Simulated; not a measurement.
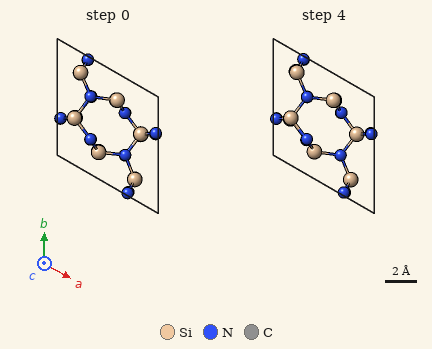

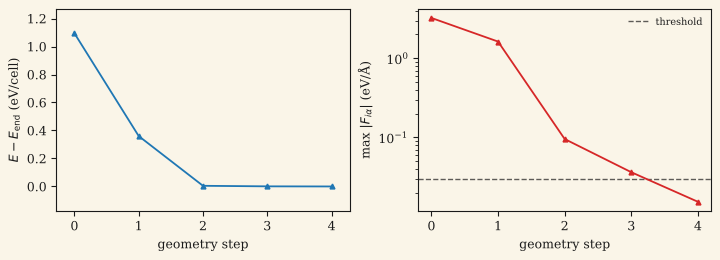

First and last geometry of a relaxation of a defect cell of composition Si$_{18}$N$_{23}$C, with the history of the run. The picture is a ball-and-stick view of the cell of the calculation, reduced to other axes, seen along the c axis. Lengths and directions refer to the drawn axes.

The atoms of the start lie slightly off their symmetric places, so part of the fall in energy undoes that.

Computed with DFT, PBEsol, PAW, plane waves. (plane-wave cutoff 420 eV; k-point mesh 1 × 1 × 1; mesh shifted by (0.25, 0.25, 0.25); collinear spin; atoms relaxed in a fixed cell; force threshold 0.03 eV/Å; at most 80 steps)

What do the curves and the structures tell?

It converged. The largest moves, 0.090 Å, are those of Si and N atoms. By element the largest moves are Si 0.090 Å, N 0.089 Å, C 0.026 Å. The lattice vectors keep their values. Some distances before and after: C–Si 1.702 → 1.802 Å, N–Si 1.811 → 1.737 Å, C–Si 1.734 → 1.801 Å, N–Si 1.677 → 1.740 Å. Among the angles between lasting bonds that change: N–Si–N 110.7° → 106.1°, N–Si–N 110.9° → 114.4°, Si–N–Si 125.7° → 122.3°. The energy falls by 1.095 eV per cell of the calculation in 4 geometry steps. Largest force component: 3.2 eV/Å at the start, 0.015 eV/Å at the end.

Limits of the set-up: the periodic images lie only 7.6 Å apart, so the values are limited by the cell's size.

Run time: the PBEsol relaxation behind this (42 atoms in its input) took 3 s on one NVIDIA GB200 GPU, with 8 threads of Arm Neoverse V2. Command: `dft run in.yaml --threads 8 --pin off --max-ram 118750MiB --runs-dir r --events-out ev --progress --plain --backend cuda --devices 0, --max-vram 170GiB`. The host was shared with other jobs. The program was a development build.
